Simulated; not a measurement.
Consider C2H3SSi (charge −1).

```yaml
atoms:
  - { symbol: C, position_ang: [-0.5005, 1.3826, -0.5896] }
  - { symbol: Si, position_ang: [0.5290, 0.0840, -0.0795] }
  - { symbol: C, position_ang: [0.0595, -1.5754, 0.5595] }
  - { symbol: S, position_ang: [1.0214, -2.8244, 1.0482] }
  - { symbol: H, position_ang: [-1.0236, -1.7341, 0.6144] }
  - { symbol: H, position_ang: [-1.5680, 1.1193, -0.4946] }
  - { symbol: H, position_ang: [2.0164, 0.1950, -0.1128] }
```

Geometry: PBE0-D4/def2-TZVPD.

These are results of RKS PBE0-D4/def2-TZVPPD, not measurements.

Predict the electron density and electron localisation function between the atoms.

Answer. C–S (1.65 Å): ρ at the midpoint is about 1.6 e/Å³; the ELF peaks at about 0.90 between the atoms; localised, covalent bonding.
C–Si (1.73 Å): ρ at the midpoint is about 1.1 e/Å³; the ELF peaks at about 0.90 between the atoms; localised, covalent bonding.
C–H (1.10 Å): ρ at the midpoint is about 2 e/Å³; the ELF climbs to about 1 towards the hydrogen, as it does in any bond to H: an ordinary covalent bond to hydrogen.
C–Si (1.84 Å): the density is about 0.99 e/Å³ at the midpoint; the ELF peaks at about 0.95 between the atoms; a shared electron pair.

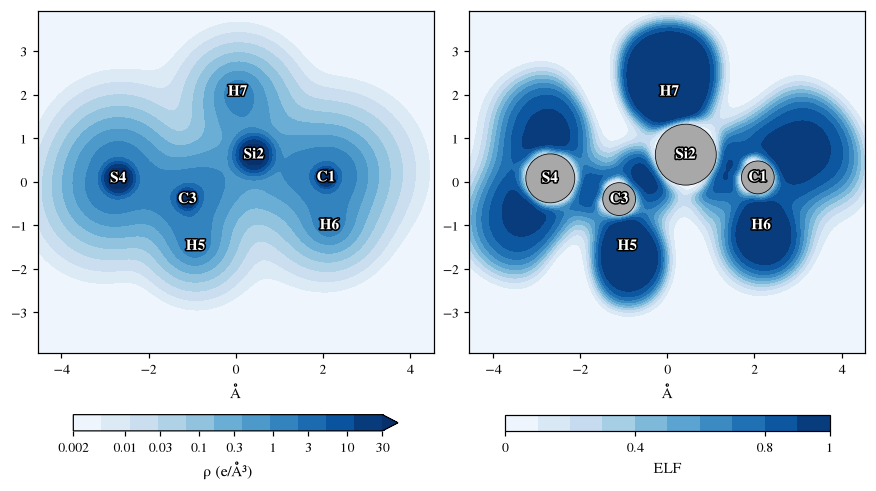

Computed electron density and electron localisation function on the molecular plane, in this order. Grey discs cover the atomic cores in the ELF map. 

The PBE0-D4/def2-TZVPPD run behind this (7 atoms in its input) needed 5 s of wall time on 2 threads of Arm Neoverse V1. The command was `dft run in.yaml --threads 2 --pin off --events-out ev --progress --plain --max-ram 4352MiB`. The host was shared, and the program was a development build.
